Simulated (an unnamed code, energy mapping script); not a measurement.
# TiI2 in the CdI2 structure: energy mapping under PBE+U (3 eV), part 2 of 3

How strongly do the moments of TiI2 in the CdI2 structure couple under PBE+U (3 eV)? The plan is to run several orders and fit a Heisenberg model.

PBE with U = 3 eV on Ti d, ortho-atomic projectors; plane waves, U on orthogonalised atomic orbitals unless named otherwise, collinear spin, no spin–orbit coupling.

So far. Step 4 (Order 1: parallel, cell A of 6 atoms): The run ends ferromagnetic.

## (5) Order 2: compensated +−, cell A of 6 atoms

This order reverses 4 of the 6 neighbours at 4.21 Å, 0 of the 2 neighbours at 6.68 Å and 4 of the 6 neighbours at 7.30 Å, counted for an average magnetic atom.

Contents of input.yaml:

```yaml
crystal:
  lattice:
    - [-4.214663936, 0.0, 0.0]
    - [0.0, 0.0, -6.684390875]
    - [0.0, -7.300012074, 0.0]
  atoms:
    - { symbol: Ti, position: [0.5, 0.0, 0.5], spin: 1.0 }
    - { symbol: Ti, position: [0.0, 0.0, 0.0], spin: -1.0 }
    - { symbol: I, position: [0.500000001, 0.752073381, 0.166666666] }
    - { symbol: I, position: [0.0, 0.752073381, 0.666666666] }
    - { symbol: I, position: [0.0, 0.247926619, 0.333333334] }
    - { symbol: I, position: [0.499999999, 0.247926619, 0.833333334] }
magnetization:
  spin_polarized: true
kpoints:
  mp_grid: { grid: [6, 4, 4] }
hamiltonian:
  xc: pbe
  hubbard:
    sites:
      - { species: Ti, l: d, u_eff: 3.0 }
      - { site: 0, l: d, u_eff: 3.0, starting_ns: [{ spin: up, occupation_matrix: ti1_major }, { spin: down, occupation_matrix: ti1_minor }] }
      - { site: 1, l: d, u_eff: 3.0, starting_ns: [{ spin: up, occupation_matrix: ti1_minor }, { spin: down, occupation_matrix: ti1_major }] }
    projectors: ortho-atomic
    occupation_matrices:
      ti1_major:
        matrix:
          - [0.045, 0.0, 0.0, 0.0, 0.0]
          - [0.0, 0.568, 0.0, 0.0, -0.412]
          - [0.0, 0.0, 0.568, -0.412, 0.0]
          - [0.0, 0.0, -0.412, 0.577, 0.0]
          - [0.0, -0.412, 0.0, 0.0, 0.577]
      ti1_minor:
        matrix:
          - [0.031, 0.0, 0.0, 0.0, 0.0]
          - [0.0, 0.092, 0.0, 0.0, 0.048]
          - [0.0, 0.0, 0.092, 0.048, 0.0]
          - [0.0, 0.0, 0.048, 0.063, 0.0]
          - [0.0, 0.048, 0.0, 0.0, 0.063]
scf:
  occupations: { method: fermi_dirac, width: 0.05 }
output:
  eigenvalues: true
  write_density: true
  write_potential: true
  elf: true
  volumetric_format: npy
```

On the command line:

```bash
$ dft run input.yaml --threads 4 --pin off --max-ram 8192MiB --backend cpu --events-out ev --progress --plain --runs-dir out
```

Numbers of over 12 decimals in the logs are rounded to 6 here.

Output:

```text
[...]
Crystal: 6 atoms, lattice volume = 205.659 Å³
Basis set: ecut = 420 eV, 4009 PW (Γ)
Bands: 57, of which v1, the nominal top of the filled ones, is band 46 counted from 1 (45 counted from 0)
Symmetry: 4 space group operations
[...]
k-points: 40 of 96
[...]
Starting moments: Σ|m| = 2 μB on 2 of 6 sites
Starting magnetic order: antiferromagnet; a translation exchanges its spin sublattices: spin-degenerate at every k-point
[...]
SCF iter   1: F=—  HF=-35055.488580 eV  |F-HF|=—  |Δ(HF+E_count)|=         —  Δρ=4.74e-2 (↑4.74e-2 ↓4.74e-2)  dr2=2.85e1  dr2_m=1.54e0  M=0.000 μB ∫|m|=4.317 μB  β_m=1.00  ethr=3.10e-3  ⟨swp⟩=9.0  Hψ=10422  notcnv=0  defer=1
[...]
SCF iter  21: F=-35052.432621 eV  HF=-35052.432621 eV  |F-HF|=2.09e-9  |Δ(HF+E_count)|=   4.83e-8  Δρ=6.45e-7 (↑6.45e-7 ↓6.45e-7)  dr2=1.86e-9  dr2_m=3.19e-10  M=0.000 μB ∫|m|=4.181 μB  ethr=1.54e-11  ⟨swp⟩=1.6  Hψ=6462  notcnv=0
SCF 1 converged in 21 iterations: F = -35052.432621 eV  dr2 = 1.86e-9
[...]
SCF converged after 21 iterations
an eigenvalue changed by more than its tolerance at an iteration that met the thresholds in force, so the SCF went on 1 time: the last check found none over its tolerance
Magnetization: 0.0000 μB (46.0000 up, 46.0000 down)
Absolute magnetization: 4.1776 μB (∫|ρ↑−ρ↓|, with the PAW one-centre terms)
[...]
Per-site moments (μB) at R_I (Å): [(1.693041, 1.214430), (-1.693041, 1.214430), (0.00591463, 1.214430), (-0.00591463, 1.214430), (-0.00591463, 1.214430), (0.00591463, 1.214430)]
Free energy (F): -35052.432621 eV
[...]
Internal energy: -35052.432621 eV  (E = F + TS)
E sigma→0 (E₀):  -35052.432621 eV
Fermi energy:    7.894062 eV
[...]
--- Specified on-site occupations, and those of the state reported ---
  electrons in the specified blocks: 5.3520 specified, 5.3539 found
[...]
--- Band table (eV; the first three rows and the last of 80) ---
  k-point 0 ↑: bands = [... 42 lower, 5.7715, 5.9608, 6.0187, 6.3026, 9.1790, 9.7799, 9.9668, 9.9879, ... 7 higher]
  k-point 1 ↑: bands = [... 42 lower, 5.5582, 5.8936, 6.0843, 6.4099, 9.2503, 9.7886, 10.0010, 10.0244, ... 7 higher]
  k-point 2 ↑: bands = [... 42 lower, 5.4760, 5.5868, 6.1184, 6.4807, 9.3037, 9.7981, 10.0163, 10.0683, ... 7 higher]
  k-point 39 ↓: bands = [... 42 lower, 4.9928, 4.9974, 6.1368, 6.3926, 9.2795, 10.0206, 10.0624, 10.2495, ... 7 higher]
Occupation matrices written to <dir>
```

The job ended after 22 s (4 threads of Arm Neoverse V1, shared host; peak memory 1.1 GiB; 85 s of CPU time).

Spin moment in the sphere by atom:

```csv
atom,spin moment in the sphere (μB)
Ti1,1.69
Ti2,-1.69
I3,0.01
I4,-0.01
I5,-0.01
I6,0.01
```

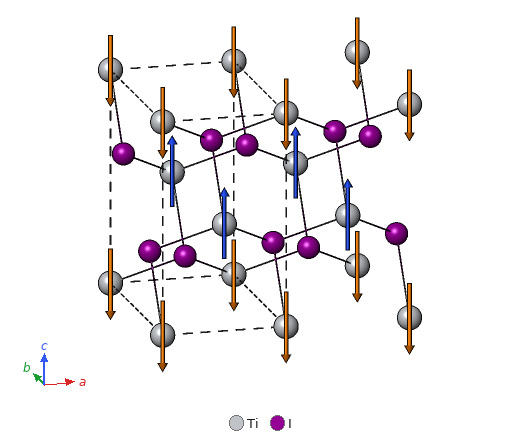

Spin moment in the sphere as arrows, the longest 1.69 μB. Up and down stand for the sign. Arrows give size and sign along the axis of quantisation, drawn up and down the page. The two directions have two colours. 2×1×1 cells are drawn. Some periodic images of atoms are drawn too.

The run ends antiferromagnetic, 9.14 meV a magnetic atom below the parallel order of its cell.

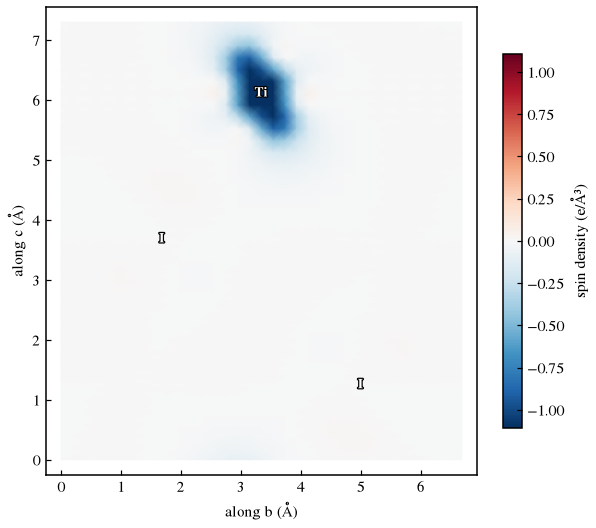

Spin density in the bc plane at fractional x = 0.000, with atoms of Ti and I within 0.2 Å of it. The map starts off the cell's origin, so that atoms lie inside it.

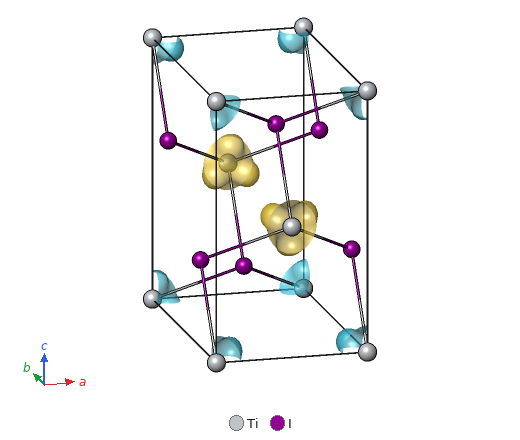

Surfaces of spin density = ±0.3 e/Å³, which hold about 50 % of the integral of its size. The two colours are the two signs.

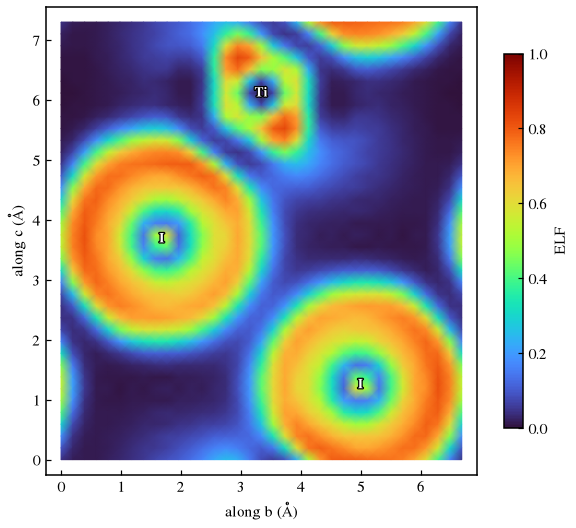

ELF in the bc plane at fractional x = 0.000, with atoms of Ti and I within 0.2 Å of it. It is the smooth field of the valence electrons, not physical close to the nuclei. The map starts off the cell's origin, so that atoms lie inside it.

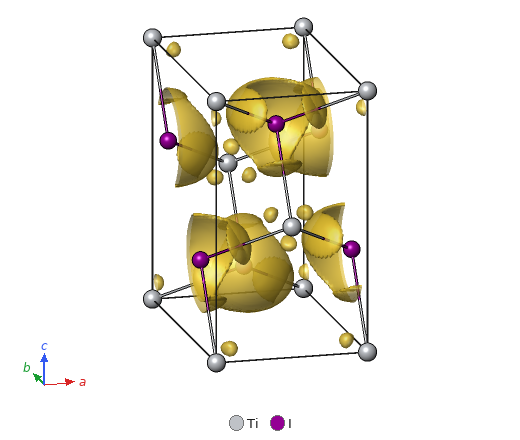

Surface of ELF = 0.75.

## (6) The same order with other settings

The input is changed once more, to see how this run answers a poor choice.

input.yaml: that of step 5 with these lines changed.

```diff
@@ -41,7 +41,4 @@
   occupations: { method: fermi_dirac, width: 0.05 }
+  max_iter: 2.5
 output:
   eigenvalues: true
-  write_density: true
-  write_potential: true
-  elf: true
-  volumetric_format: npy
```

Output:

```text
Error: YAML parse error: error: line 42 column 13: invalid u64
  --> <input>:42:13
   |
40 | scf:
41 |   occupations: { method: fermi_dirac, width: 0.05 }
42 |   max_iter: 2.5
   |             ^ invalid u64
43 | output:
44 |   eigenvalues: true
   |
```

Elapsed: 0.03 s, on 4 threads; peak memory 0.024 GiB.

The program refused the input before any cycle.

The program's message: “Error: YAML parse error: error: line 42 column 13: invalid u64”

The change that led to it: scf.max_iter = 2.5.

## (7) Order 3: parallel, cell B of 6 atoms

The parallel order again, as the reference for this cell.

This run holds the same structure in another cell (b 6.684 → 7.300 Å, c 7.300 → 7.902 Å, α 90.0 → 117.5°, β 90.0 → 105.5°).

Contents of input.yaml:

```yaml
crystal:
  lattice:
    - [-4.214663936, 0.0, 0.0]
    - [0.0, 7.300012074, 0.0]
    - [2.107331968, -3.650006037, -6.684390875]
  atoms:
    - { symbol: Ti, position: [0.0, 0.0, 0.0], spin: 1.0 }
    - { symbol: Ti, position: [0.5, 0.5, 0.0], spin: 1.0 }
    - { symbol: I, position: [0.876036691, 0.209370024, 0.752073381] }
    - { symbol: I, position: [0.376036691, 0.709370024, 0.752073381] }
    - { symbol: I, position: [0.123963309, 0.790629976, 0.247926619] }
    - { symbol: I, position: [0.623963309, 0.290629976, 0.247926619] }
magnetization:
  spin_polarized: true
kpoints:
  mp_grid: { grid: [7, 4, 7] }
hamiltonian:
  xc: pbe
  hubbard:
    sites:
      - { species: Ti, l: d, u_eff: 3.0 }
      - { site: 0, l: d, u_eff: 3.0, starting_ns: [{ spin: up, occupation_matrix: ti1_major }, { spin: down, occupation_matrix: ti1_minor }] }
      - { site: 1, l: d, u_eff: 3.0, starting_ns: [{ spin: up, occupation_matrix: ti1_major }, { spin: down, occupation_matrix: ti1_minor }] }
    projectors: ortho-atomic
    occupation_matrices:
      ti1_major:
        matrix:
          - [0.045, 0.0, 0.0, 0.0, 0.0]
          - [0.0, 0.568, 0.0, 0.0, -0.412]
          - [0.0, 0.0, 0.568, -0.412, 0.0]
          - [0.0, 0.0, -0.412, 0.577, 0.0]
          - [0.0, -0.412, 0.0, 0.0, 0.577]
      ti1_minor:
        matrix:
          - [0.031, 0.0, 0.0, 0.0, 0.0]
          - [0.0, 0.092, 0.0, 0.0, 0.048]
          - [0.0, 0.0, 0.092, 0.048, 0.0]
          - [0.0, 0.0, 0.048, 0.063, 0.0]
          - [0.0, 0.048, 0.0, 0.0, 0.063]
scf:
  occupations: { method: fermi_dirac, width: 0.05 }
output:
  eigenvalues: true
```

Output:

```text
[...]
Crystal: 6 atoms, lattice volume = 205.659 Å³
Basis set: ecut = 420 eV, 4033 PW (Γ)
Bands: 57, of which v1, the nominal top of the filled ones, is band 46 counted from 1 (45 counted from 0)
Symmetry: 8 space group operations
[...]
k-points: 60 of 196
[...]
Starting moments: Σ|m| = 2 μB on 2 of 6 sites
[...]
k-point 0 ↑: bands = [... 42 lower, 5.7637, 5.8337, 5.8337, 5.9295, 6.0291, 6.6439, 9.1448, 9.3590, ... 7 higher]
  k-point 1 ↑: bands = [... 42 lower, 5.7374, 5.7616, 5.8324, 5.8324, 5.9450, 6.6562, 9.1448, 9.3587, ... 7 higher]
  k-point 2 ↑: bands = [... 42 lower, 5.6760, 5.6760, 5.8289, 5.8289, 5.9752, 6.6833, 9.1410, 9.3605, ... 7 higher]
  k-point 59 ↓: bands = [... 42 lower, 5.0269, 5.1445, 9.6566, 9.7095, 10.5916, 10.6171, 10.6972, 10.7579, ... 7 higher]
Occupation matrices written to <dir>
[key lines of the parts left out:]
SCF converged after 13 iterations
Magnetization: 4.0000 μB (48.0000 up, 44.0000 down)
Free energy (F): -35052.414514 eV
Fermi energy:    7.951226 eV
```

Run time: 38 s. Hardware: 4 threads; peak memory 1.4 GiB.

The run ends ferromagnetic. For each magnetic atom its energy differs from the parallel run of the first cell by -0.08 meV, an error that one common reference would have brought in.

## (8) Order 4: compensated +−, cell B of 6 atoms

This order reverses 4 of the 6 neighbours at 4.21 Å, 2 of the 2 neighbours at 6.68 Å and 4 of the 6 neighbours at 7.30 Å, counted for an average magnetic atom.

input.yaml: that of step 7 with these lines changed.

```diff
@@ -7,3 +7,3 @@
     - { symbol: Ti, position: [0.0, 0.0, 0.0], spin: 1.0 }
-    - { symbol: Ti, position: [0.5, 0.5, 0.0], spin: 1.0 }
+    - { symbol: Ti, position: [0.5, 0.5, 0.0], spin: -1.0 }
     - { symbol: I, position: [0.876036691, 0.209370024, 0.752073381] }
@@ -22,3 +22,3 @@
       - { site: 0, l: d, u_eff: 3.0, starting_ns: [{ spin: up, occupation_matrix: ti1_major }, { spin: down, occupation_matrix: ti1_minor }] }
-      - { site: 1, l: d, u_eff: 3.0, starting_ns: [{ spin: up, occupation_matrix: ti1_major }, { spin: down, occupation_matrix: ti1_minor }] }
+      - { site: 1, l: d, u_eff: 3.0, starting_ns: [{ spin: up, occupation_matrix: ti1_minor }, { spin: down, occupation_matrix: ti1_major }] }
     projectors: ortho-atomic
```

Output:

```text
[...]
Crystal: 6 atoms, lattice volume = 205.659 Å³
Basis set: ecut = 420 eV, 4033 PW (Γ)
Bands: 57, of which v1, the nominal top of the filled ones, is band 46 counted from 1 (45 counted from 0)
Symmetry: 4 space group operations
[...]
k-points: 60 of 196
[...]
Starting moments: Σ|m| = 2 μB on 2 of 6 sites
[...]
k-point 0 ↑: bands = [... 42 lower, 5.7714, 5.9273, 6.0187, 6.2485, 9.1992, 9.8157, 9.9097, 10.0975, ... 7 higher]
  k-point 1 ↑: bands = [... 42 lower, 5.7446, 5.7573, 5.9356, 6.2580, 9.1987, 9.8061, 9.9397, 10.1000, ... 7 higher]
  k-point 2 ↑: bands = [... 42 lower, 5.6759, 5.6835, 5.9484, 6.2787, 9.1912, 9.7848, 10.0099, 10.0772, ... 7 higher]
  k-point 59 ↓: bands = [... 42 lower, 4.9624, 5.1072, 6.1937, 6.4624, 9.2711, 9.9716, 10.0763, 10.1650, ... 7 higher]
Occupation matrices written to <dir>
[key lines of the parts left out:]
SCF converged after 20 iterations
Magnetization: 0.0000 μB (46.0000 up, 46.0000 down)
Free energy (F): -35052.432789 eV
Fermi energy:    7.891500 eV
```

Wall time 31 s (4 threads); peak memory 1.4 GiB; 2 min of CPU time.

The run ends antiferromagnetic, 9.14 meV a magnetic atom below the parallel order of its cell.

## (9) Order 5: parallel, cell C of 9 atoms

A new cell needs its own zero of energy.

Contents of input.yaml:

```yaml
crystal:
  lattice:
    - [0.0, 0.0, -6.684390875]
    - [0.0, 7.300012074, 0.0]
    - [6.321995904, -3.650006037, 0.0]
  atoms:
    - { symbol: Ti, position: [0.0, 0.0, 0.0], spin: 1.0 }
    - { symbol: Ti, position: [0.0, 0.333333333, 0.666666667], spin: 1.0 }
    - { symbol: Ti, position: [0.0, 0.666666667, 0.333333333], spin: 1.0 }
    - { symbol: I, position: [0.752073381, 0.333333333, 0.0] }
    - { symbol: I, position: [0.752073381, 0.666666667, 0.666666666] }
    - { symbol: I, position: [0.752073381, 0.0, 0.333333333] }
    - { symbol: I, position: [0.247926619, 0.333333333, 0.333333334] }
    - { symbol: I, position: [0.247926619, 0.666666667, 0.0] }
    - { symbol: I, position: [0.247926619, 0.0, 0.666666667] }
magnetization:
  spin_polarized: true
kpoints:
  mp_grid: { grid: [4, 4, 4] }
hamiltonian:
  xc: pbe
  hubbard:
    sites:
      - { species: Ti, l: d, u_eff: 3.0 }
      - { site: 0, l: d, u_eff: 3.0, starting_ns: [{ spin: up, occupation_matrix: ti1_major }, { spin: down, occupation_matrix: ti1_minor }] }
      - { site: 1, l: d, u_eff: 3.0, starting_ns: [{ spin: up, occupation_matrix: ti1_major }, { spin: down, occupation_matrix: ti1_minor }] }
      - { site: 2, l: d, u_eff: 3.0, starting_ns: [{ spin: up, occupation_matrix: ti1_major }, { spin: down, occupation_matrix: ti1_minor }] }
    projectors: ortho-atomic
    occupation_matrices:
      ti1_major:
        matrix:
          - [0.045, 0.0, 0.0, 0.0, 0.0]
          - [0.0, 0.568, 0.0, 0.0, -0.412]
          - [0.0, 0.0, 0.568, -0.412, 0.0]
          - [0.0, 0.0, -0.412, 0.577, 0.0]
          - [0.0, -0.412, 0.0, 0.0, 0.577]
      ti1_minor:
        matrix:
          - [0.031, 0.0, 0.0, 0.0, 0.0]
          - [0.0, 0.092, 0.0, 0.0, 0.048]
          - [0.0, 0.0, 0.092, 0.048, 0.0]
          - [0.0, 0.0, 0.048, 0.063, 0.0]
          - [0.0, 0.048, 0.0, 0.0, 0.063]
scf:
  occupations: { method: fermi_dirac, width: 0.05 }
output:
  eigenvalues: true
```

Output:

```text
[...]
Crystal: 9 atoms, lattice volume = 308.489 Å³
Basis set: ecut = 420 eV, 6071 PW (Γ)
Bands: 85, of which v1, the nominal top of the filled ones, is band 69 counted from 1 (68 counted from 0)
Symmetry: 36 space group operations
[...]
k-points: 13 of 64
[...]
Starting moments: Σ|m| = 3 μB on 3 of 9 sites
[...]
k-point 0 ↑: bands = [... 65 lower, 5.8337, 5.8337, 6.0291, 6.6126, 6.6126, 6.6126, 6.6126, 9.1448, ... 12 higher]
  k-point 1 ↑: bands = [... 65 lower, 5.8525, 6.0410, 6.2627, 6.3906, 6.4565, 6.6151, 6.6520, 9.2578, ... 12 higher]
  k-point 2 ↑: bands = [... 65 lower, 5.3720, 5.9957, 6.1874, 6.1874, 6.5299, 6.5299, 6.7072, 9.3494, ... 12 higher]
  k-point 12 ↓: bands = [... 65 lower, 5.2132, 9.8738, 9.8738, 9.9492, 10.5135, 10.6112, 10.6112, 10.7042, ... 12 higher]
Occupation matrices written to <dir>
[key lines of the parts left out:]
SCF converged after 13 iterations
Magnetization: 6.0000 μB (72.0000 up, 66.0000 down)
Free energy (F): -52578.621748 eV
Fermi energy:    7.950044 eV
```

The job ended after 18 s (4 threads; peak memory 1.3 GiB; 70 s of CPU time).

The run ends ferromagnetic. For each magnetic atom its energy differs from the parallel run of the first cell by -0.07 meV, an error that one common reference would have brought in.

## (10) Uncompensated ++− start in cell C (9 atoms)

This order reverses 4 of the 6 neighbours at 4.21 Å, 0 of the 2 neighbours at 6.68 Å and 0 of the 6 neighbours at 7.30 Å, counted for an average magnetic atom.

input.yaml: that of step 9 with these lines changed.

```diff
@@ -8,3 +8,3 @@
     - { symbol: Ti, position: [0.0, 0.333333333, 0.666666667], spin: 1.0 }
-    - { symbol: Ti, position: [0.0, 0.666666667, 0.333333333], spin: 1.0 }
+    - { symbol: Ti, position: [0.0, 0.666666667, 0.333333333], spin: -1.0 }
     - { symbol: I, position: [0.752073381, 0.333333333, 0.0] }
@@ -26,3 +26,3 @@
       - { site: 1, l: d, u_eff: 3.0, starting_ns: [{ spin: up, occupation_matrix: ti1_major }, { spin: down, occupation_matrix: ti1_minor }] }
-      - { site: 2, l: d, u_eff: 3.0, starting_ns: [{ spin: up, occupation_matrix: ti1_major }, { spin: down, occupation_matrix: ti1_minor }] }
+      - { site: 2, l: d, u_eff: 3.0, starting_ns: [{ spin: up, occupation_matrix: ti1_minor }, { spin: down, occupation_matrix: ti1_major }] }
     projectors: ortho-atomic
```

Output:

```text
[...]
Crystal: 9 atoms, lattice volume = 308.489 Å³
Basis set: ecut = 420 eV, 6071 PW (Γ)
Bands: 85, of which v1, the nominal top of the filled ones, is band 69 counted from 1 (68 counted from 0)
Symmetry: 12 space group operations
[...]
k-points: 13 of 64
[...]
Starting moments: Σ|m| = 3 μB on 3 of 9 sites
[...]
k-point 0 ↑: bands = [... 65 lower, 6.0224, 6.0875, 6.0875, 6.6156, 6.6156, 9.2172, 9.2311, 9.8563, ... 12 higher]
  k-point 1 ↑: bands = [... 65 lower, 5.8630, 6.1629, 6.3562, 6.4316, 6.6364, 9.2755, 9.3075, 9.7757, ... 12 higher]
  k-point 2 ↑: bands = [... 65 lower, 5.4318, 6.0790, 6.1823, 6.5304, 6.6430, 9.2597, 9.3598, 9.7808, ... 12 higher]
  k-point 12 ↓: bands = [... 65 lower, 5.0910, 6.2443, 6.3451, 9.3033, 9.8596, 9.9557, 10.1200, 10.1388, ... 12 higher]
Occupation matrices written to <dir>
[key lines of the parts left out:]
SCF converged after 13 iterations
Magnetization: 2.0000 μB (70.0000 up, 68.0000 down)
Free energy (F): -52578.644699 eV
Fermi energy:    7.922288 eV
```

The job ended after 19 s (4 threads; peak memory 1.3 GiB).

The run ends ferrimagnetic, 7.65 meV a magnetic atom below the parallel order of its cell.

[end of part 2 of 3]

[Logs and program files are shortened in this print: banners, set-up blocks, solver, clock and traceback lines can be left out without a mark of their own.]

[Logs are printed without paths, hosts, clocks, repeated set-up lines and the standing remarks that a program may print on its own settings, such as how far it seeks lower states.]

[Hosts, paths, dates, database ids (printed as entryN), source tags and the programs' standing remarks are cut or masked in the printed files.]

[Where a cell is said to come from a database of computed structures, the database is the Materials Project.]
